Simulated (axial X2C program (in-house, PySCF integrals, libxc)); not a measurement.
# All-electron X2C curves of FeSi⁺, part 2 of 2

Computed with an in-house X2C program for linear molecules on PySCF integrals; all-electron X2C, Fe dyall-cv3z, Si dyall-v3z. Earlier steps stand in the parts before.

## Step 8: The spin-free curves together

Energy (eV) of the followed determinant, spin-free, from each level's lowest point:

| R (Å) | PBE0 | HF | MP2 (spin-contaminated) | r2SCAN0 |
| --- | --- | --- | --- | --- |
| 1.938 | 0.610 | 1.003 | 0.335 | 0.645 |
| 2.027 | 0.263 | 0.435 | 0.083 | 0.274 |
| 2.094 | 0.107 | 0.154 | 0.000 | 0.110 |
| 2.161 | 0.024 | n/a | n/a | 0.024 |
| 2.228 | 0.000 | n/a | n/a | 0.000 |
| 2.306 | 0.031 | n/a | n/a | 0.033 |
| 2.384 | 0.109 | n/a | n/a | 0.116 |
| 2.484 | 0.260 | 0.000 | 0.508 | 0.274 |
| 2.607 | 0.492 | 0.221 | 0.883 | 0.515 |
| 2.785 | 0.873 | 0.593 | 1.683 | 0.908 |

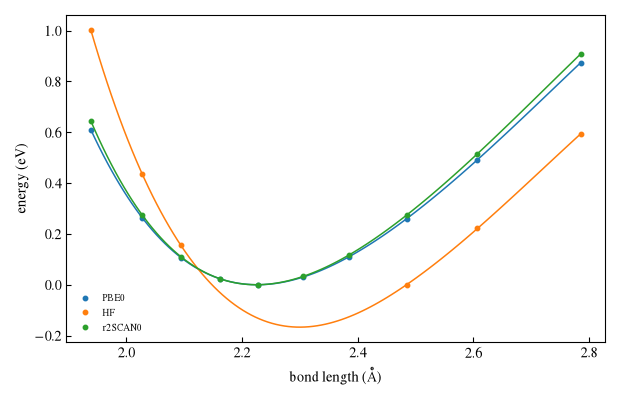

Curves of the followed state, spin-free, each from its own lowest point. Left out: MP2.

## Step 9: PBE0, 2c

State followed: Ω = 3/2 (excess of +ω over −ω: ω = 1/2, ω = -3/2, ω = 5/2). The scan is laid around 2.228 Å, a first estimate of the minimum, and this SCF restarts from the orbitals of the search.

The SCF at the reference distance of 2.228 Å:

```text
two-component X2C + atomic mean field  PBE0
basis functions 154  fitting functions 897  grid points 5080
iter        total energy     max residual
   1      -1561.742868573     3.65e-05
   2      -1561.742868589     6.99e-05
   3      -1561.742868630     2.82e-05
   4      -1561.742868669     3.04e-05
   5      -1561.742868721     8.47e-06
   6      -1561.742868730     4.20e-06
   7      -1561.742868733     1.43e-06
   8      -1561.742868733     8.78e-07
converged
one-electron -2321.39356327  Coulomb 750.15175645  exact exchange -18.74218228  xc functional -57.82996023  nuclear repulsion 86.45444559  atomic mean-field constant -0.38336500
```

Along the bond, energies from the lowest point:

| R (Å) | E (eV) | μ (D) | HOMO (eV) | LUMO (eV) | iterations |
| --- | --- | --- | --- | --- | --- |
| 1.938 | 0.6115 | -0.72 | -11.93 | -8.67 | 17 |
| 2.027 | 0.2640 | -0.65 | -11.93 | -8.62 | 15 |
| 2.094 | 0.1076 | -0.57 | -11.92 | -8.57 | 14 |
| 2.161 | 0.0242 | -0.48 | -11.91 | -8.54 | 13 |
| 2.228 | 0.0000 | -0.38 | -11.90 | -8.57 | 8 |
| 2.306 | 0.0302 | -0.24 | -11.87 | -8.61 | 16 |
| 2.384 | 0.1080 | -0.10 | -11.83 | -8.66 | 16 |
| 2.484 | 0.2593 | 0.09 | -11.67 | -8.70 | 23 |
| 2.607 | 0.4907 | 0.37 | -11.50 | -8.74 | 17 |
| 2.785 | 0.8715 | 0.77 | -11.20 | -8.83 | 16 |

Dipoles are positive if Si is the positive end and refer to the centre of mass.

Outer spinors at the reference distance:

```tsv
ω	occupied	ε (eV)	atomic character	λ mixture
-1/2	yes	-18.93	68% Si s, 12% Fe p, 11% Fe s	100% σ
1/2	yes	-18.31	55% Si s, 25% Fe d, 10% Fe s	100% σ
-3/2	yes	-16.83	100% Fe d	100% δ
5/2	yes	-16.72	100% Fe d	100% δ
1/2	yes	-15.78	75% Fe d, 15% Si s, 5% Fe s	100% σ
-1/2	yes	-15.69	97% Fe d	100% π
3/2	yes	-15.63	97% Fe d	100% π
1/2	yes	-12.52	73% Fe d, 22% Si p, 2% Fe p	100% π
-3/2	yes	-12.45	71% Fe d, 24% Si p, 2% Fe p	100% π
-1/2	yes	-12.20	66% Si p, 14% Fe s, 9% Si s	100% σ
1/2	yes	-11.90	48% Si p, 40% Fe s, 7% Si s	100% σ
1/2	no	-8.57	61% Si p, 28% Fe d, 10% Fe p	100% π
-3/2	no	-8.53	60% Si p, 30% Fe d, 10% Fe p	100% π
-1/2	no	-8.47	74% Si p, 20% Fe p, 5% Fe d	100% π
3/2	no	-8.44	74% Si p, 20% Fe p, 5% Fe d	100% π
```

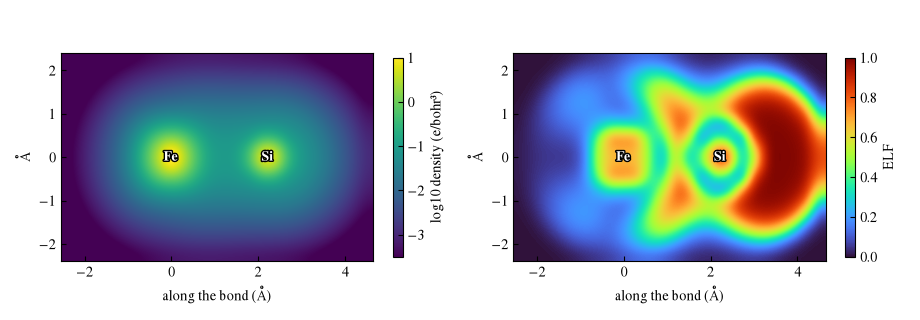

PBE0 fields in a plane through the axis, from a grid of 0.3 Å; Fe lies at z = 0 and Si at z = 2.228 Å; the ELF is damped to zero where the density is low.

Re = 2.227 Å, ωe = 390 cm⁻¹, Be = 0.1823 cm⁻¹, De = 2.78 eV, μ = -0.38 D.

## Step 10: HF, 2c

The SCF at the reference distance of 2.228 Å:

```text
two-component X2C + atomic mean field  HF
basis functions 154  fitting functions 897  grid points 5080
iter        total energy     max residual
   1      -1560.139455333     1.13e-01
   2      -1560.170381161     1.16e-02
   3      -1560.177744631     7.69e-03
   4      -1560.182018288     6.91e-03
   5      -1560.184136211     7.36e-03
   6      -1560.185394430     7.63e-03
   7      -1560.185936719     7.48e-03
   8      -1560.186255709     7.18e-03
   9      -1560.186355831     7.01e-03
  10      -1560.186474710     7.01e-03
  11      -1560.186241949     6.23e-03
  12      -1560.186137183     4.97e-03
  13      -1560.186393261     4.22e-03
  14      -1560.186496591     4.54e-03
  15      -1560.186451558     4.96e-03
  16      -1560.185985237     5.79e-03
  17      -1560.185370985     6.36e-03
  18      -1560.183916819     7.94e-03
  19      -1560.184810081     3.96e-03
  20      -1560.183917976     5.83e-03
  21      -1560.183757660     4.93e-03
  22      -1560.181925733     7.50e-03
  23      -1560.181360947     5.97e-03
  24      -1560.176977977     1.30e-02
  25      -1560.177397392     7.70e-03
  26      -1560.178060012     4.82e-03
  27      -1560.175998197     1.07e-02
  28      -1560.175430795     1.00e-02
  29      -1560.177402660     3.46e-03
  30      -1560.177490421     4.90e-03
  31      -1560.177135840     6.14e-03
  32      -1560.177702945     4.45e-03
  33      -1560.177347411     6.43e-03
  34      -1560.180591825     4.75e-03
  35      -1560.181175004     3.38e-03
  36      -1560.180910256     5.24e-03
  37      -1560.181015055     5.01e-03
  38      -1560.180605309     5.45e-03
  39      -1560.180122405     5.92e-03
  40      -1560.180297650     4.53e-03
  41      -1560.180987105     3.61e-03
  42      -1560.182165055     4.15e-03
  43      -1560.180364902     6.65e-03
  44      -1560.177201179     1.12e-02
  45      -1560.179246736     3.19e-03
  46      -1560.179154451     4.75e-03
  47      -1560.180420563     3.32e-03
  48      -1560.181028932     3.20e-03
  49      -1560.179765979     7.29e-03
  50      -1560.179516369     6.50e-03
  51      -1560.179584049     5.85e-03
  52      -1560.179574922     5.81e-03
  53      -1560.181990251     4.28e-03
  54      -1560.181972245     3.16e-03
  55      -1560.182243118     3.28e-03
  56      -1560.180683810     6.76e-03
  57      -1560.179438106     7.08e-03
  58      -1560.178992750     5.09e-03
  59      -1560.180726695     4.32e-03
  60      -1560.179834794     5.46e-03
  61      -1560.179094470     6.36e-03
  62      -1560.177207488     9.22e-03
  63      -1560.180902610     5.42e-03
  64      -1560.182294582     5.01e-03
  65      -1560.181289341     5.84e-03
  66      -1560.179252350     8.94e-03
  67      -1560.177321146     1.04e-02
  68      -1560.178233491     5.21e-03
  69      -1560.179594433     3.35e-03
  70      -1560.179944160     3.83e-03
  71      -1560.181546153     3.67e-03
  72      -1560.176537291     1.41e-02
  73      -1560.175352550     1.16e-02
  74      -1560.174965600     1.08e-02
  75      -1560.174528545     1.10e-02
  76      -1560.175619193     7.60e-03
  77      -1560.175191403     9.65e-03
  78      -1560.180562729     5.60e-03
  79      -1560.184546853     6.10e-03
  80      -1560.184310686     5.43e-03
NOT converged
one-electron -2320.35494116  Coulomb 749.20349859  exact exchange -75.10394871  xc functional 0.00000000  nuclear repulsion 86.45444559  atomic mean-field constant -0.38336500
```

No constants are quoted: the fit failed.

## Step 11: r2SCAN0, 2c

The SCF at the reference distance of 2.228 Å:

```text
two-component X2C + atomic mean field  r2SCAN0
basis functions 154  fitting functions 897  grid points 5080
iter        total energy     max residual
   1      -1561.976510647     3.28e-02
   2      -1561.978528673     1.90e-03
   3      -1561.978312805     8.18e-03
   4      -1561.978720731     9.86e-04
   5      -1561.978752735     1.82e-03
   6      -1561.978805972     5.82e-04
   7      -1561.978819381     8.00e-04
   8      -1561.978829685     8.34e-05
   9      -1561.978831107     9.03e-05
  10      -1561.978831270     1.31e-05
  11      -1561.978831276     7.81e-06
  12      -1561.978831276     1.80e-06
converged
one-electron -2321.24426886  Coulomb 750.03007296  exact exchange -18.75271207  xc functional -58.08300390  nuclear repulsion 86.45444559  atomic mean-field constant -0.38336500
```

Re = 2.225 Å, ωe = 401 cm⁻¹, ωexe = 1.32 cm⁻¹, Be = 0.1826 cm⁻¹, De = 2.38 eV, μ = -0.47 D.

## Step 12: Correlated methods, 2c

Correlated methods: 11 electrons correlated (frozen shells, counted by type: Fe 3 s, 2 p; Si 2 s, 1 p), 223 virtual spinors in MP2.

MP2: No constants are quoted: the reference is strongly spin-contaminated.

## Step 13: A higher determinant, 2c

State: Ω = 9/2 (excess of +ω over −ω: ω = 1/2, ω = 3/2, ω = 5/2).

Output at the reference distance:

```text
two-component X2C + atomic mean field  PBE0
basis functions 154  fitting functions 897  grid points 5080
iter        total energy     max residual
   1      -1561.713842473     2.94e-05
   2      -1561.713842478     3.88e-05
   3      -1561.713842488     1.89e-05
   4      -1561.713842493     1.17e-05
   5      -1561.713842497     3.63e-06
   6      -1561.713842498     1.78e-06
converged
one-electron -2321.64555465  Coulomb 750.44574137  exact exchange -18.75571615  xc functional -57.82939366  nuclear repulsion 86.45444559  atomic mean-field constant -0.38336500
```

| R (Å) | E above the lowest PBE0 point (eV) |
| --- | --- |
| 1.938 | 1.885 |
| 2.027 | 1.396 |
| 2.094 | 1.125 |
| 2.161 | 0.926 |
| 2.228 | 0.790 |
| 2.306 | 0.694 |
| 2.384 | 0.652 |
| 2.484 | 0.657 |
| 2.607 | 0.723 |

Re = 2.424 Å, ωe = 290.3 cm⁻¹, ωexe = 1.75 cm⁻¹, Be = 0.1538 cm⁻¹, μ = -0.55 D. Te = 0.65 eV.

## Step 14: The 2c curves together

Energy (eV) of the followed determinant, 2c, from each level's lowest point:

| R (Å) | PBE0 | HF | MP2 (spin-contaminated) | r2SCAN0 |
| --- | --- | --- | --- | --- |
| 1.938 | 0.611 | 1.003 | 0.336 | 0.646 |
| 2.027 | 0.264 | 0.435 | 0.083 | 0.275 |
| 2.094 | 0.108 | 0.155 | 0.000 | 0.111 |
| 2.161 | 0.024 | n/a | n/a | 0.024 |
| 2.228 | 0.000 | n/a | n/a | 0.000 |
| 2.306 | 0.030 | n/a | n/a | 0.033 |
| 2.384 | 0.108 | n/a | n/a | 0.115 |
| 2.484 | 0.259 | 0.000 | 0.508 | n/a |
| 2.607 | 0.491 | 0.221 | 0.882 | 0.514 |
| 2.785 | 0.872 | 0.594 | 1.683 | 0.906 |

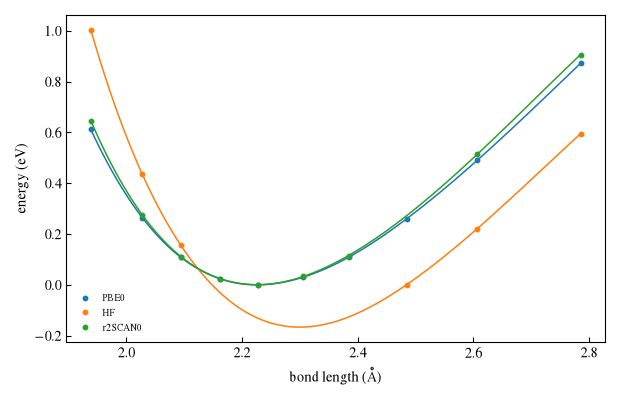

Curves of the followed state, 2c, each from its own lowest point. Left out: MP2.

Time for the job: 2.5 min (1 thread of Intel Xeon 6975P-C (Granite Rapids), shared host); peak memory 0.46 GiB.

## Step 15: What came out

What follows sums up all 2 parts.

Lowest determinant that the search found at its distance, spin-free: M_S = 3/2, Λ = 0 (beyond closed shells: σα, δ+α, δ-α).

Lowest determinant that the search found at its distance, 2c: Ω = 3/2 (excess of +ω over −ω: ω = 1/2, ω = -3/2, ω = 5/2).

```json
{"Hamiltonian": "spin-free", "level": "PBE0", "Re (Å)": "2.226", "ωe (cm⁻¹)": "392", "De (eV)": "2.78", "μ (D)": "-0.38"}
{"Hamiltonian": "spin-free", "level": "r2SCAN0", "Re (Å)": "2.225", "ωe (cm⁻¹)": "402", "De (eV)": "2.38", "μ (D)": "-0.47"}
{"Hamiltonian": "2c", "level": "PBE0", "Re (Å)": "2.227", "ωe (cm⁻¹)": "390", "De (eV)": "2.78", "μ (D)": "-0.38"}
{"Hamiltonian": "2c", "level": "r2SCAN0", "Re (Å)": "2.225", "ωe (cm⁻¹)": "401", "De (eV)": "2.38", "μ (D)": "-0.47"}
```

Dipoles are positive if Si is the positive end and refer to the centre of mass. No constants: spin-free HF (the fit failed); spin-free MP2 (the reference is strongly spin-contaminated); 2c HF (the fit failed); 2c MP2 (the reference is strongly spin-contaminated). Spin-free ⟨S²⟩ is off its pure value at PBE0 4.20, r2SCAN0 4.32.

Time per point (s) on 1 thread of Intel Xeon 6975P-C (Granite Rapids), shared host (2c runs); the times are rough: PBE0 0.64, r2SCAN0 1.7.

In words: At PBE0, going from spin-free to two-component changes Re by +1 mÅ, ωe by -0.4 %; the spin-free picture holds up (part of it comes from the scalar share of the two-electron terms). De moves by 0.00 eV; both De rest on single-determinant atoms, which can miss part of an open shell's spin–orbit lowering.

De refers to Fe+ + Si, each in the lowest determinant found, which need not be this curve's own limit. Each curve is one determinant whose occupation by symmetry is held fixed; it was picked as the lowest of a PBE0 search that is not exhaustive. De is counted from the lowest determinant-based energies of the atoms at the same level, without counterpoise correction. Density functionals use the spin component along the axis (collinear). The meta-GGAs lack a current-density term, which matters for open shells with orbital currents, atoms included. With several unpaired electrons one determinant need not be a pure state. Some points did not converge and are left out. The spin-free determinant is spin-contaminated at some levels.
